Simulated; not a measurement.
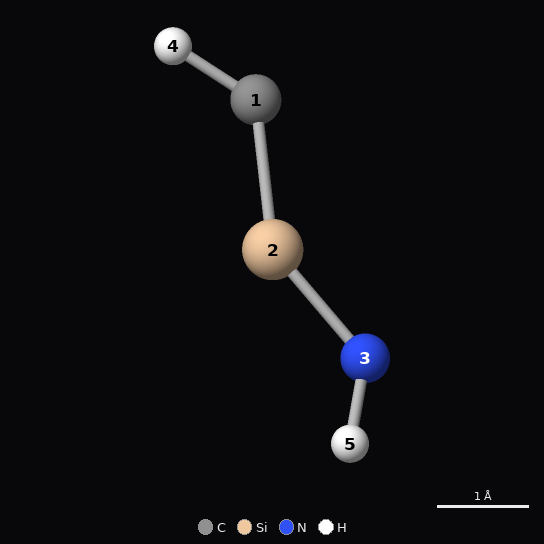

The view is orthographic, and the bar gives the scale. State: neutral, doublet. Computed geometry: PBE0-D4/def2-TZVP optimisation. No frequency run is at hand to confirm it as a minimum.

Reconstruct the coordinates (Å) as seen: x to the right, y up, z towards the viewer, origin at the mean of the atomic positions.

```xyz
5
CH2NSi
C   -0.30   1.54  -0.40
Si  -0.12  -0.11   0.06
N    0.90  -1.31   0.20
H   -1.22   2.13  -0.38
H    0.73  -2.25   0.52
```

The PBE0-D4/def2-TZVP run behind this (5 atoms in its input) took 29 s (wall time) on 2 threads of Arm Neoverse V1. The host was shared with other jobs. The program was a development build.
